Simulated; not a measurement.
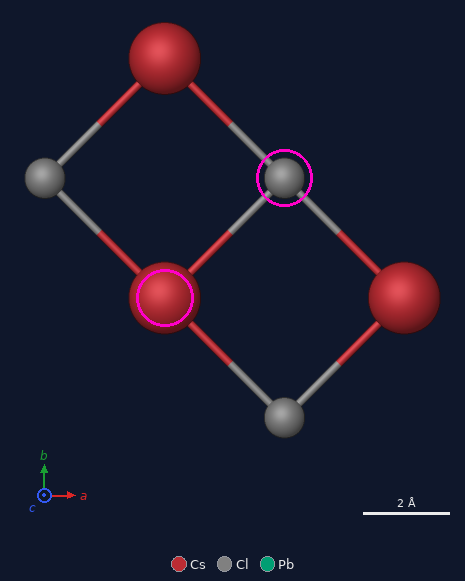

Perfect CsPbCl3. A ball-and-stick model of the atoms within 4.6 Å of one point, in a slice 5.0 Å thick across the line of sight, seen along the c axis.

These are results of DFT, PBEsol, PAW, plane waves, not measurements. (plane-wave cutoff 420 eV; k-point mesh 1 × 1 × 1; mesh shifted by (0.25, 0.25, 0.25); no spin polarisation) Fermi-Dirac smearing of 0.01 eV. The axes drawn are those of the host's conventional cell.

A chlorine atom is replaced by caesium and a caesium atom is replaced by chlorine, the two sites 4.0 Å apart at the ringed places, in charge state 0. The supercell has 40 sites, and the atoms are relaxed at the host's cell.

> Predict the relaxed surroundings of the defect.

In the host the Cl atom has 2 Pb at 2.81 Å; the Cs atom ends with 6 Cl at 3.10 to 3.70 Å. In the host the Cs atom has 12 Cl at 3.97 Å; the Cl atom ends with 2 Pb at 2.88 to 3.08 Å, 1 Cs at 3.10 Å, 1 Cl at 3.12 Å. Of the host's atoms, a chlorine atom moves furthest from its site, by 1.51 Å. The Cs atom itself moves about 3.59 Å from where it was put, the exact value depending on how a shift of the host is counted. The Cl atom itself moves about 2.37 Å from where it was put, the exact value depending on how a shift of the host is counted.

The relaxed defect, seen from the same direction:

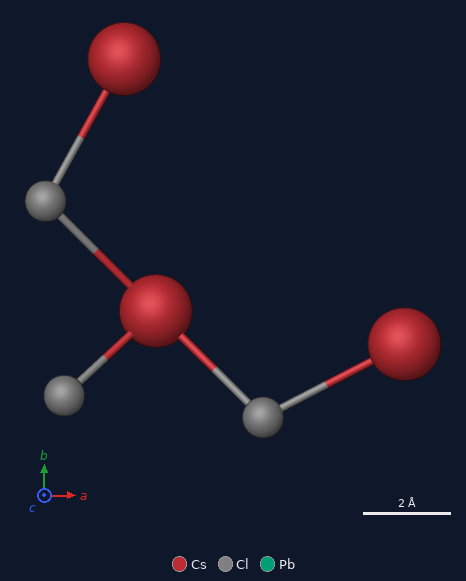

The PBEsol relaxation behind this (40 atoms in its input) took 5 min (wall time) on 7 threads of Arm Neoverse V2. Launch command: `dft run in.yaml --threads 7 --pin off --max-ram 13300MiB --runs-dir r --events-out ev --progress --plain`. The machine was shared, and the program was a development build.
